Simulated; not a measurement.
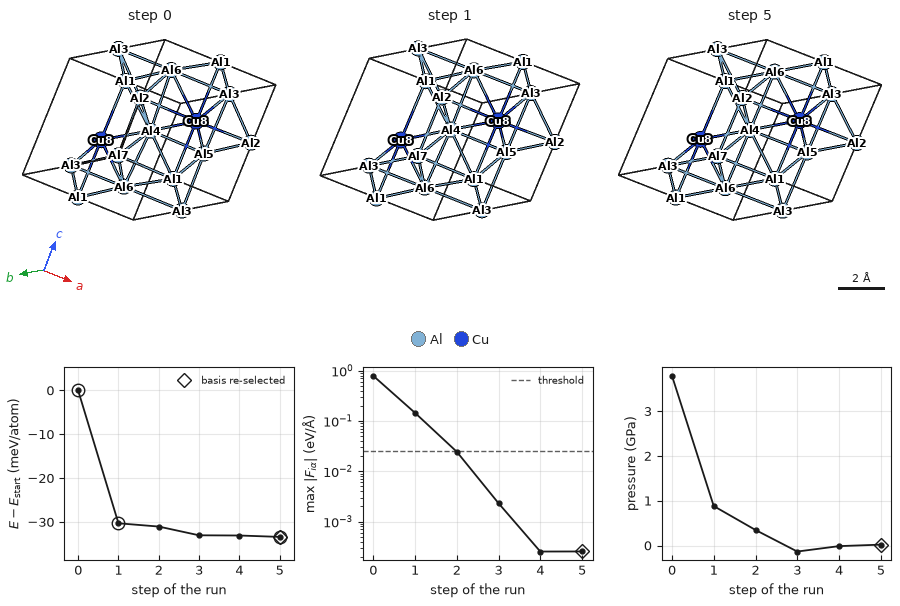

Frames of a relaxation of crystalline Al7Cu (a generated structure, set up in P1) (coarse preliminary run), marked on the history of the run. A ball-and-stick model of the cell of the calculation, reduced to other axes, seen from a free direction. Lengths and directions refer to the drawn axes.

These are results of DFT PBE, scalar-relativistic, plane waves, PAW, not measurements. Set-up: plane-wave cutoff 420 eV; k-point mesh 6 × 6 × 6; occupations gaussian; smearing width 0.2 eV; no spin polarisation; cell and atoms relaxed; force threshold 0.025 eV/Å; at most 60 steps.

What happens along the run?

Answer. The atom that moves furthest relative to the cell is Al6 (0.10 Å roughly along [3 0 −1]). Largest moves by element: Al 0.10 Å, Cu 0.04 Å. The drawn cell changes as follows: a 5.481 → 5.624 Å (+2.6 %), b 5.485 → 5.624 Å (+2.5 %), c 5.594 → 5.627 Å (+0.6 %), α 119.2° → 120.0°, β 91.5° → 90.0°, γ 118.1° → 120.0°; the volume changes by +3.0 %. Among the contacts that change: Al3–Al6 2.602 → 2.812 Å, Al2–Al5 2.637 → 2.812 Å, Al4–Al5 2.653 → 2.812 Å, Al4–Cu8 2.657 → 2.812 Å. The space group (tolerance 0.01 Å) goes from P1 (No. 1) to Fm-3m (No. 225). After 4 accepted moves (5 points after the start) the energy has fallen by 33.4 meV per atom. The largest force component goes from 0.79 to 0.00026 eV/Å. Pressure: 3.79 GPa at the start and 0.02 GPa at the end. At 1 point the geometry stayed and the basis and grid were re-selected for the new cell (energy shift of 0.3 meV per atom at most each time). Energy changes below include the shifts from bases selected anew. From step 0 to 1: Al atoms move most (0.08 Å), volume +2.2 %, energy −30.3 meV per atom. From step 1 to 5: Cu8 moves most (0.04 Å), volume +0.9 %, energy −3.1 meV per atom.

```json
{"step": "0", "E − E(0), meV/atom": "0.00", "largest force component, eV/Å": "0.7922", "pressure, GPa": "3.79", "volume, Å³/atom": "15.272", "note": ""}
{"step": "1", "E − E(0), meV/atom": "-30.28", "largest force component, eV/Å": "0.1454", "pressure, GPa": "0.88", "volume, Å³/atom": "15.603", "note": ""}
{"step": "2", "E − E(0), meV/atom": "-31.03", "largest force component, eV/Å": "0.0245", "pressure, GPa": "0.35", "volume, Å³/atom": "15.692", "note": ""}
{"step": "3", "E − E(0), meV/atom": "-33.02", "largest force component, eV/Å": "0.0023", "pressure, GPa": "-0.13", "volume, Å³/atom": "15.758", "note": ""}
{"step": "4", "E − E(0), meV/atom": "-33.07", "largest force component, eV/Å": "0.0003", "pressure, GPa": "-0.01", "volume, Å³/atom": "15.737", "note": ""}
{"step": "5", "E − E(0), meV/atom": "-33.38", "largest force component, eV/Å": "0.0003", "pressure, GPa": "0.02", "volume, Å³/atom": "15.737", "note": "same geometry, new basis"}
```

The PBE cell relaxation behind this (8 atoms in its input) took 3.1 min of wall time on one thread of Intel Xeon Platinum 8275CL (Skylake/Cascade Lake), with a peak memory of 0.63 GiB. The command was `dft run input.yaml --threads 1 --pin off --max-ram 2048MiB --backend cpu --events-out ev --progress --plain --runs-dir out`. The host was shared, and the program was a development build.
